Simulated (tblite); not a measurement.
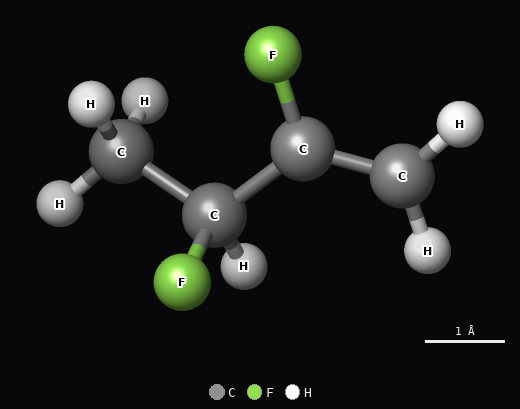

**Figure 1.** The structure as given in the input (ball-and-stick view, seen at a tilt). Bond lengths as drawn: C–C 1.32 to 1.52 Å, C–F 1.35 to 1.39 Å and C–H 1.07 to 1.10 Å.

## Run report: C$_{4}$H$_{6}$F$_{2}$, frequency calculation

- system: C$_{4}$H$_{6}$F$_{2}$
- method: GFN2-xTB harmonic vibrations, gas phase (tblite 0.8.0)

**Input**
```
{"job": {"kind": "ir", "xc": "GFN2-xTB", "basis": "xTB"}, "charge": 0, "multiplicity": 1}
C     -1.844453    -0.083681     1.081368
C     -0.729101     0.366043     0.538909
F     -0.264239     1.587065     0.879079
C      0.115155    -0.356211    -0.482190
C      1.567039     0.090777    -0.482564
H     -2.232327    -1.050024     0.821617
H     -2.398202     0.510270     1.786104
H      0.026546    -1.438516    -0.321220
H      1.627425     1.157035    -0.687885
H      2.012390    -0.111500     0.487730
H      2.115439    -0.448088    -1.250767
F     -0.428753    -0.131170    -1.742050
```

The first line tells a small driver script what to run in tblite; the rest is the geometry in Å.

Launch command:
```bash
OMP_NUM_THREADS=1 python <driver script> task.json out
```

**The program's output**
```
mode    cm-1     km/mol
  1     -19.0      3.58
  2     187.5      1.46
  3     227.2      4.46
  4     262.4      0.51
  5     332.2      1.69
  6     436.3     13.52
  7     534.8      2.22
  8     626.7     16.44
  9     723.1      0.96
 10     800.6      8.79
 11     887.6     11.63
 12     904.5     63.07
 13     931.2     30.34
 14    1024.4     42.28
 15    1085.0     81.33
 16    1123.3      5.60
 17    1237.0     81.03
 18    1273.5     13.79
 19    1282.3     10.85
 20    1370.3      0.64
 21    1399.4     13.14
 22    1468.3      5.50
 23    1482.9      6.71
 24    1718.1     57.75
 25    2912.8     32.55
 26    3051.7     12.28
 27    3053.2      7.97
 28    3054.8     18.83
 29    3132.3      0.76
 30    3174.3      8.18
ZPE 237.559  H(298)-E 257.880  G(298)-E 157.048 kJ/mol  S 338.19 J/(mol K)
```

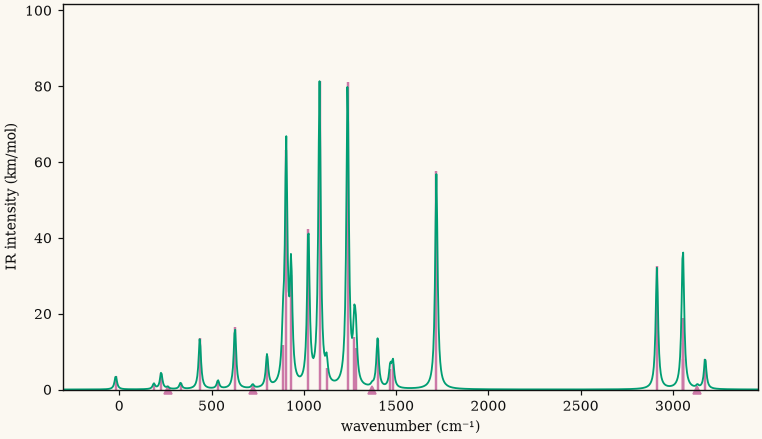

**Figure 2.** Harmonic infrared spectrum, unscaled: sticks (degenerate modes added up, dark ones marked on the axis) with a Lorentzian envelope of 16 cm⁻¹ full width, scaled to the tallest stick; imaginary modes are drawn at negative wavenumbers. 30 modes from 19i to 3174 cm⁻¹, 1 imaginary beyond 8i (19i cm⁻¹): not a clean minimum; so soft a mode can be a shallow saddle, an incomplete relaxation or noise of the force constants. The strongest line is at 1085 cm⁻¹ (81 km/mol).

**Summary**

| quantity | value |
| --- | --- |
| outcome | converged |
| total energy | −572.9867 eV |
| zero-point energy | 56.7780 kcal/mol |
| hardware | 1 CPU thread, shared host |
| peak memory | 0.39 GiB |

The GFN2-xTB harmonic vibrations run behind this (12 atoms in its input) needed 0.21 s (wall time) on one thread of Arm Neoverse V2. The machine was shared, so the time is rough.
